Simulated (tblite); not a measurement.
# Sn29H34: geometry relaxation

The run: geometry relaxation of Sn29H34. Method and program: GFN1-xTB geometry optimisation, gas phase (tblite 0.8.0).

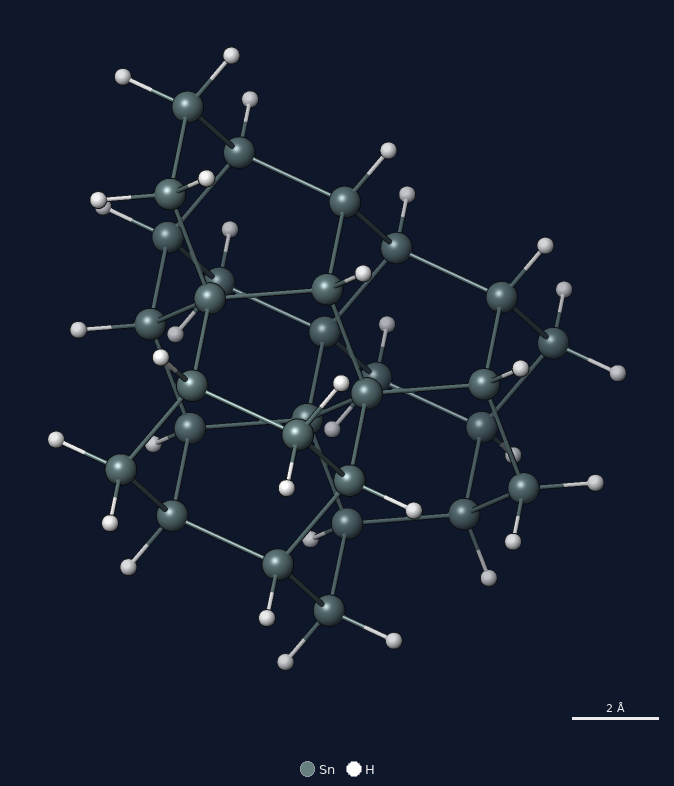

The starting structure (ball-and-stick view, seen at a tilt). Sticks mark near contacts. Bond lengths as drawn: H–Sn 1.71 to 1.73 Å and Sn–Sn 2.80 to 2.82 Å.

### Input
```
{"job": {"kind": "relax", "xc": "GFN1-xTB", "basis": "xTB"}, "charge": 0, "multiplicity": 1}
Sn    -5.457500     1.217600    -0.982800
Sn    -3.171400    -2.751600    -0.988100
Sn    -3.163000    -2.756500    -3.790000
Sn    -3.168900     2.548400     2.759000
Sn    -3.169200     2.542800    -0.041200
Sn    -5.465700     1.218900     3.699200
Sn    -5.462300    -1.428000     2.761900
Sn    -5.459000    -1.427000    -0.043100
Sn    -3.165500    -2.756300     3.701400
Sn     1.417400     2.543200    -4.726000
Sn     3.712300     1.218200    -0.983300
Sn     3.711900     1.217400    -3.791000
Sn     3.711000    -1.429000    -4.722600
Sn    -0.871800     1.218800    -0.983900
Sn    -0.876200     1.224500    -3.790800
Sn    -0.875900    -1.429100    -4.721300
Sn     1.420600    -2.752300    -0.980300
Sn     1.419100    -2.757600    -3.792000
Sn     6.008000     2.545800     2.767700
Sn     6.011400     2.544900    -0.041900
Sn     1.417900     2.547800     2.766700
Sn     1.419300     2.545500    -0.044800
Sn     3.717800     1.224000     3.708400
Sn     3.710200    -1.434000     2.763700
Sn     3.714900    -1.427100    -0.043700
Sn    -0.880100     1.218500     3.704300
Sn    -0.873300    -1.427400     2.764500
Sn    -0.874600    -1.429100    -0.043400
Sn     1.420800    -2.753800     3.699800
H     -5.461300     1.219800    -2.697800
H     -6.863200     2.030900    -0.409000
H     -3.170100    -4.374600    -0.407700
H     -4.573600    -1.943300    -4.366300
H     -3.166100    -4.377200    -4.360700
H     -3.167000     4.167400     3.335300
H     -3.167700     4.167800    -0.620800
H     -6.867600     2.030400     3.124400
H     -5.461500     1.221900     5.419200
H     -6.865700    -2.244400     3.338500
H     -6.871600    -2.237100    -0.616700
H     -3.168300    -2.756500     5.425600
H     -3.162300    -4.381500     3.132200
H      1.425100     2.545000    -6.451200
H      1.422800     4.165100    -4.156100
H      5.115100     2.032000    -4.362000
H      3.712500    -1.428100    -6.451000
H      5.121200    -2.240400    -4.154900
H     -2.278700     2.032900    -4.362100
H     -0.872400    -1.429300    -6.447400
H      1.422100    -4.375200    -0.405900
H      1.419300    -4.383200    -4.361300
H      7.419600     1.734500     3.338300
H      6.008200     4.165200     3.338700
H      7.409600     1.731600    -0.620900
H      6.009300     4.164700    -0.616400
H      1.419700     4.168600     3.339200
H      1.426800     4.159900    -0.619800
H      3.717100     1.227000     5.421100
H      5.118900    -2.241200     3.342600
H      5.117900    -2.238500    -0.618900
H     -0.877800     1.220300     5.423300
H      1.424100    -2.754500     5.419900
H      1.421900    -4.375200     3.129300
```

The first line tells a small driver script what to run in tblite; the rest is the geometry in Å.

Hardware: 4 CPU threads, shared host.

Launch command:
```bash
OMP_NUM_THREADS=4 python <driver script> task.json out
```

### Log
```
step      E/eV     max force
  0   -2497.21640    0.555
  1   -2497.28518    0.403
  2   -2497.49155    0.360
  3   -2497.54784    0.416
  4   -2497.70637    0.355
  5   -2497.74077    0.243
  6   -2497.75938    0.198
  7   -2497.77621    0.203
  8   -2497.80023    0.243
  9   -2497.81832    0.271
 10   -2497.83206    0.258
 11   -2497.84526    0.210
 12   -2497.86352    0.274
 13   -2497.88695    0.335
 14   -2497.91242    0.304
 15   -2497.93431    0.251
 16   -2497.94944    0.184
 17   -2497.95896    0.152
 18   -2497.96639    0.140
 19   -2497.97428    0.159
 20   -2497.98469    0.185
 21   -2497.99911    0.205
 22   -2498.01762    0.249
 23   -2498.03950    0.262
 24   -2498.06302    0.241
 25   -2498.08453    0.212
 26   -2498.10129    0.171
 27   -2498.11311    0.151
 28   -2498.12169    0.141
 29   -2498.12880    0.138
 30   -2498.13499    0.132
 31   -2498.14064    0.176
 32   -2498.14708    0.196
 33   -2498.15624    0.179
 34   -2498.16944    0.209
 35   -2498.18519    0.199
 36   -2498.19967    0.182
 37   -2498.21077    0.149
 38   -2498.21799    0.120
 39   -2498.22351    0.120
 40   -2498.22878    0.130
 41   -2498.23428    0.122
 42   -2498.24058    0.141
 43   -2498.24718    0.128
 44   -2498.25312    0.149
 45   -2498.25838    0.144
 46   -2498.26376    0.122
 47   -2498.27064    0.117
 48   -2498.27781    0.162
 49   -2498.28450    0.151
 50   -2498.29116    0.130
 51   -2498.29777    0.130
 52   -2498.30418    0.102
 53   -2498.31028    0.138
 54   -2498.31654    0.158
 55   -2498.32330    0.139
 56   -2498.33029    0.123
 57   -2498.33745    0.167
 58   -2498.34530    0.182
 59   -2498.35439    0.149
 60   -2498.36366    0.146
 61   -2498.37186    0.131
 62   -2498.37843    0.159
 63   -2498.38504    0.134
 64   -2498.39127    0.137
 65   -2498.39720    0.121
 66   -2498.40278    0.152
 67   -2498.40908    0.153
 68   -2498.41670    0.165
 69   -2498.42498    0.178
 70   -2498.43247    0.148
 71   -2498.43872    0.142
 72   -2498.44394    0.112
 73   -2498.44862    0.130
 74   -2498.45330    0.123
 75   -2498.45857    0.130
 76   -2498.46486    0.150
 77   -2498.47159    0.138
 78   -2498.47728    0.151
 79   -2498.48177    0.109
 80   -2498.48563    0.078
 81   -2498.48969    0.079
 82   -2498.49328    0.097
 83   -2498.49624    0.091
 84   -2498.49886    0.073
 85   -2498.50159    0.083
 86   -2498.50462    0.101
 87   -2498.50808    0.105
 88   -2498.51221    0.121
 89   -2498.51707    0.121
 90   -2498.52214    0.102
 91   -2498.52644    0.100
 92   -2498.52955    0.093
 93   -2498.53182    0.063
 94   -2498.53358    0.074
 95   -2498.53505    0.073
 96   -2498.53656    0.071
 97   -2498.53842    0.083
 98   -2498.54077    0.078
 99   -2498.54333    0.083
100   -2498.54567    0.081
101   -2498.54776    0.081
102   -2498.54989    0.070
103   -2498.55218    0.083
104   -2498.55451    0.080
105   -2498.55677    0.073
106   -2498.55894    0.075
107   -2498.56089    0.080
108   -2498.56252    0.067
109   -2498.56392    0.061
110   -2498.56534    0.057
111   -2498.56695    0.080
112   -2498.56871    0.079
113   -2498.57060    0.076
114   -2498.57277    0.083
115   -2498.57563    0.105
116   -2498.57916    0.142
117   -2498.58317    0.130
118   -2498.58712    0.103
119   -2498.59274    0.118
120   -2498.59567    0.254
121   -2498.60369    0.255
122   -2498.61064    0.151
123   -2498.62217    0.124
124   -2498.62749    0.142
125   -2498.63409    0.137
126   -2498.63886    0.101
127   -2498.64261    0.113
128   -2498.64609    0.107
129   -2498.65018    0.094
130   -2498.65768    0.126
131   -2498.66173    0.116
132   -2498.67027    0.118
133   -2498.67873    0.131
134   -2498.68490    0.124
135   -2498.69085    0.124
136   -2498.69673    0.129
137   -2498.70194    0.107
138   -2498.70600    0.096
139   -2498.70872    0.101
140   -2498.71136    0.073
141   -2498.71389    0.083
142   -2498.71637    0.083
143   -2498.71891    0.088
144   -2498.72182    0.101
145   -2498.72494    0.102
146   -2498.72798    0.090
147   -2498.73088    0.085
148   -2498.73400    0.093
149   -2498.73755    0.083
150   -2498.74111    0.092
151   -2498.74429    0.101
152   -2498.74739    0.097
153   -2498.75119    0.097
154   -2498.75645    0.132
155   -2498.76418    0.180
156   -2498.77478    0.239
157   -2498.78685    0.260
158   -2498.80421    0.247
159   -2498.82609    0.221
160   -2498.84479    0.199
161   -2498.86057    0.262
162   -2498.85480    0.334
163   -2498.89868    0.223
164   -2498.91604    0.199
165   -2498.95605    0.217
166   -2498.96968    0.226
167   -2498.99532    0.161
168   -2499.01257    0.171
169   -2499.02605    0.185
170   -2499.04160    0.213
171   -2499.06266    0.255
172   -2499.09284    0.313
173   -2499.13534    0.364
174   -2499.19139    0.464
175   -2499.26303    0.558
176   -2499.34169    0.519
177   -2499.41619    0.645
178   -2499.44723    0.556
179   -2499.53321    0.620
180   -2499.58219    0.503
181   -2499.65277    0.325
182   -2499.69248    0.330
183   -2499.74355    0.362
184   -2499.78225    0.379
185   -2499.82399    0.387
186   -2499.88139    0.382
187   -2499.96004    0.378
188   -2500.04264    0.473
189   -2500.12891    0.508
190   -2500.21786    0.470
191   -2500.30894    0.628
192   -2500.38570    0.546
193   -2500.47048    0.542
194   -2500.58680    0.538
195   -2500.69331    0.490
196   -2500.83638    0.541
197   -2500.94123    0.526
198   -2501.07966    0.524
199   -2501.21739    0.532
200   -2501.32329    0.485
201   -2501.40179    0.522
202   -2501.46797    0.401
203   -2501.53566    0.313
204   -2501.61153    0.413
205   -2501.66555    0.401
206   -2501.78098    0.499
207   -2501.89795    0.552
208   -2502.02342    0.596
209   -2502.13451    0.544
210   -2502.23129    0.471
211   -2502.29837    0.397
212   -2502.35778    0.406
213   -2502.44165    0.514
214   -2502.50490    0.528
215   -2502.58321    0.438
216   -2502.67072    0.392
217   -2502.74000    0.390
218   -2502.79839    0.437
219   -2502.86203    0.393
220   -2502.91993    0.358
221   -2502.94849    0.283
222   -2502.98753    0.328
223   -2503.02253    0.321
224   -2503.05955    0.359
225   -2503.09309    0.451
226   -2503.12699    0.408
227   -2503.16136    0.326
228   -2503.19825    0.366
229   -2503.23571    0.320
230   -2503.27060    0.330
231   -2503.30490    0.317
232   -2503.33503    0.244
233   -2503.36038    0.239
234   -2503.38347    0.240
235   -2503.40174    0.245
236   -2503.42024    0.248
237   -2503.43867    0.177
238   -2503.46850    0.178
239   -2503.48862    0.225
240   -2503.52258    0.274
241   -2503.55602    0.372
242   -2503.59245    0.337
243   -2503.62283    0.302
244   -2503.64809    0.298
245   -2503.67047    0.209
246   -2503.69381    0.229
247   -2503.71529    0.244
248   -2503.73732    0.219
249   -2503.76004    0.203
250   -2503.78328    0.201
251   -2503.80410    0.203
252   -2503.82522    0.251
253   -2503.84699    0.244
254   -2503.87135    0.210
255   -2503.89626    0.231
256   -2503.92631    0.282
257   -2503.96673    0.382
258   -2504.01870    0.477
259   -2504.06888    0.364
260   -2504.14125    0.521
261   -2504.14936    0.449
262   -2504.21375    0.314
263   -2504.25268    0.229
264   -2504.28825    0.185
265   -2504.32675    0.268
266   -2504.34600    0.289
267   -2504.36920    0.299
268   -2504.39054    0.207
269   -2504.40737    0.182
270   -2504.42389    0.196
271   -2504.43970    0.180
272   -2504.45530    0.197
273   -2504.47153    0.202
274   -2504.48686    0.165
275   -2504.49936    0.171
276   -2504.50992    0.171
277   -2504.52064    0.170
278   -2504.53266    0.185
279   -2504.54534    0.162
280   -2504.55763    0.160
281   -2504.56911    0.151
282   -2504.57895    0.131
283   -2504.58739    0.110
284   -2504.59487    0.128
285   -2504.60257    0.138
286   -2504.61060    0.115
287   -2504.61840    0.122
288   -2504.62540    0.127
289   -2504.63230    0.150
290   -2504.63949    0.150
291   -2504.64659    0.100
292   -2504.65266    0.092
293   -2504.65840    0.105
294   -2504.66479    0.114
295   -2504.67191    0.114
296   -2504.67841    0.125
297   -2504.68423    0.110
298   -2504.68990    0.121
299   -2504.69630    0.115
300   -2504.70286    0.128
301   -2504.70930    0.114
302   -2504.71528    0.109
303   -2504.72154    0.110
304   -2504.72730    0.096
305   -2504.73308    0.121
306   -2504.73933    0.150
307   -2504.74758    0.139
308   -2504.75738    0.142
309   -2504.76772    0.140
310   -2504.77747    0.184
311   -2504.78807    0.167
312   -2504.80146    0.209
313   -2504.82673    0.271
314   -2504.85146    0.371
315   -2504.87602    0.554
316   -2504.93167    0.451
317   -2504.98519    0.541
318   -2505.03025    0.363
319   -2505.08426    0.291
320   -2505.15668    0.343
321   -2505.21338    0.360
322   -2505.29135    0.312
323   -2505.31608    0.457
324   -2505.37481    0.403
325   -2505.43084    0.342
326   -2505.47923    0.310
327   -2505.53932    0.292
328   -2505.59079    0.346
329   -2505.62909    0.278
330   -2505.66193    0.228
331   -2505.68535    0.242
332   -2505.70657    0.250
333   -2505.72909    0.240
334   -2505.75260    0.222
335   -2505.77052    0.175
336   -2505.78446    0.199
337   -2505.79762    0.190
338   -2505.81348    0.180
339   -2505.82905    0.180
340   -2505.84366    0.179
341   -2505.85691    0.149
342   -2505.86997    0.180
343   -2505.88386    0.229
344   -2505.89893    0.247
345   -2505.91304    0.203
346   -2505.92694    0.186
347   -2505.93565    0.190
348   -2505.94325    0.153
349   -2505.95007    0.122
350   -2505.95960    0.141
351   -2505.96516    0.116
352   -2505.97301    0.119
353   -2505.97870    0.112
354   -2505.98393    0.092
355   -2505.98776    0.077
356   -2505.99077    0.088
357   -2505.99384    0.093
358   -2505.99772    0.109
359   -2506.00214    0.118
360   -2506.00681    0.133
361   -2506.01231    0.138
362   -2506.02037    0.151
363   -2506.03247    0.203
364   -2506.04606    0.183
365   -2506.06121    0.183
366   -2506.07562    0.165
367   -2506.08662    0.155
368   -2506.09836    0.154
369   -2506.10938    0.191
370   -2506.12056    0.158
371   -2506.13630    0.198
372   -2506.15166    0.221
373   -2506.17051    0.189
374   -2506.18690    0.204
375   -2506.20480    0.181
376   -2506.22497    0.232
377   -2506.24642    0.286
378   -2506.26363    0.238
379   -2506.28022    0.191
380   -2506.29617    0.188
381   -2506.31304    0.197
382   -2506.33103    0.244
383   -2506.34825    0.257
384   -2506.36469    0.234
385   -2506.38642    0.168
386   -2506.39856    0.202
387   -2506.41130    0.188
388   -2506.42241    0.139
389   -2506.43236    0.135
390   -2506.44418    0.182
391   -2506.45494    0.191
392   -2506.46530    0.169
393   -2506.47652    0.183
394   -2506.49010    0.200
395   -2506.50988    0.297
396   -2506.50506    0.410
397   -2506.54295    0.332
398   -2506.56101    0.326
399   -2506.57225    0.510
400   -2506.61800    0.224
401   -2506.62800    0.168
402   -2506.65122    0.210
403   -2506.65895    0.135
404   -2506.66879    0.120
405   -2506.67470    0.108
406   -2506.68388    0.120
407   -2506.69036    0.100
408   -2506.69572    0.093
409   -2506.69982    0.093
410   -2506.70392    0.096
411   -2506.70799    0.079
412   -2506.71178    0.090
413   -2506.71483    0.066
414   -2506.71737    0.055
415   -2506.71977    0.060
416   -2506.72222    0.066
417   -2506.72480    0.077
418   -2506.72761    0.075
419   -2506.73062    0.091
420   -2506.73353    0.079
421   -2506.73615    0.074
422   -2506.73864    0.067
423   -2506.74127    0.080
424   -2506.74412    0.089
425   -2506.74689    0.079
426   -2506.74937    0.062
427   -2506.75167    0.066
428   -2506.75402    0.074
429   -2506.75640    0.077
430   -2506.75861    0.066
431   -2506.76057    0.056
432   -2506.76232    0.051
433   -2506.76398    0.050
434   -2506.76559    0.056
435   -2506.76724    0.057
436   -2506.76895    0.061
437   -2506.77063    0.071
438   -2506.77215    0.068
439   -2506.77353    0.050
440   -2506.77493    0.054
441   -2506.77645    0.070
442   -2506.77801    0.070
443   -2506.77943    0.046
444   -2506.78066    0.049
445   -2506.78182    0.044
446   -2506.78298    0.061
447   -2506.78409    0.067
448   -2506.78512    0.055
449   -2506.78611    0.048
450   -2506.78708    0.038
451   -2506.78801    0.046
452   -2506.78888    0.048
453   -2506.78965    0.047
454   -2506.79033    0.036
455   -2506.79086    0.030
456   -2506.79127    0.024
457   -2506.79160    0.024
458   -2506.79192    0.023
459   -2506.79225    0.024
460   -2506.79257    0.027
461   -2506.79286    0.023
462   -2506.79313    0.020
463   -2506.79336    0.020
```

### Results in brief

```json
{"quantity": "outcome", "value": "converged"}
{"quantity": "total energy", "value": "−2506.7934 eV"}
{"quantity": "HOMO", "value": "−9.70 eV"}
{"quantity": "LUMO", "value": "−8.90 eV"}
{"quantity": "point group", "value": "C1"}
{"quantity": "dipole moment", "value": "5.84 D"}
{"quantity": "wall time", "value": "2.7 min (CPU time 4.3 min)"}
{"quantity": "peak memory", "value": "0.15 GiB"}
```

### Notes

The bonding changed during the run.

Hardware: 4 threads of Arm Neoverse N1. The machine was shared with other jobs.
